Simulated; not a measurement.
# Atomic motion in the optical modes of MoS₃

MoS₃, cubic, space group Pm3̄m (No. 221); a = 4.630 Å. The arrows show how the atoms move in three of the vibrations at the zone centre; half a period later all arrows turn round. Modes computed with PBEsol by linear response (a plane-wave cutoff of 1088 eV and 8 × 8 × 8 k-points), at the computed lattice constants.

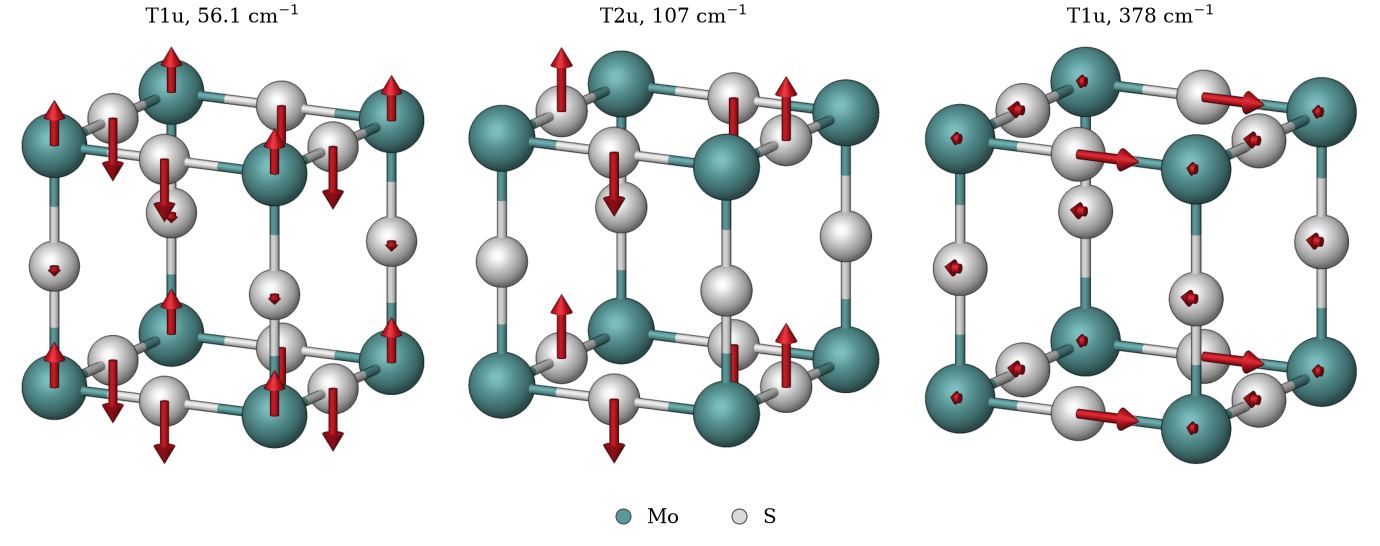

The T1u mode at 56.1 cm⁻¹ is threefold, so the motion can also point elsewhere; in it S has 56 % of the kinetic energy. The T2u mode at 107 cm⁻¹ is threefold, so the motion can also point elsewhere; in it the Mo atom stays at rest and the S atoms move. The T1u mode at 378 cm⁻¹ is threefold, so the motion can also point elsewhere; in it S has 94 % of the kinetic energy.

Away from the zone centre this structure has imaginary frequencies with PBEsol, so it isn't stable at this level.

The structure was drawn up for calculations; no measured crystal of this kind stands behind it.

Cost of the run (DFPT phonons, PBEsol, MoS3, 4 atoms, k-mesh 8×8×8, cutoff 1088.5 eV): 79 s of wall time on 4 threads of Arm Neoverse V2, shared host.
